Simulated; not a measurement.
# Emission and its phonon sideband, S = 22.8

A model of a colour centre with displaced harmonic modes; the modes are chosen for illustration and stand for no material. The left panel shows four vibrations and how strongly an electronic transition excites each, the right one the spectrum that follows, at 77 K and 600 K. The transition without any vibration lies at 6.753 eV (dashed).

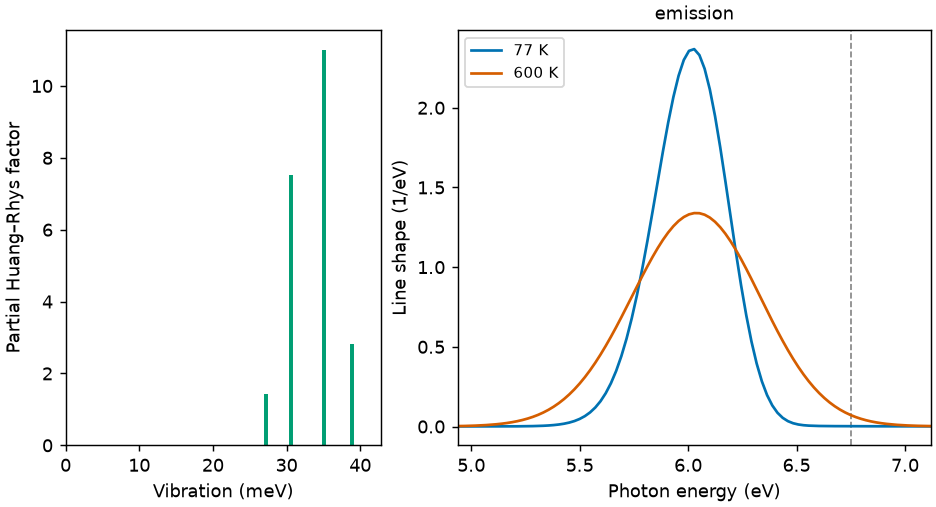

The Huang–Rhys factors add up to 22.78, the mean number of quanta that the transition leaves behind at low temperature. The mode at 35.1 meV carries the largest part of the relaxation energy, which is 0.77 eV in all. At absolute zero the zero-phonon line has a share exp(−22.78) = 1.3 × 10⁻¹⁰ of the line shape, before the factor of the photon energy that emission and absorption add, so the spectrum is all sideband. From 77 K to 600 K the emission's width at half height goes from 360 to 672 meV.

Unless a measurement is named, the values are calculated.

Run time: 0.35 s on 1 thread of Arm Neoverse N1, shared host (sum-sidebands (post-processing)).
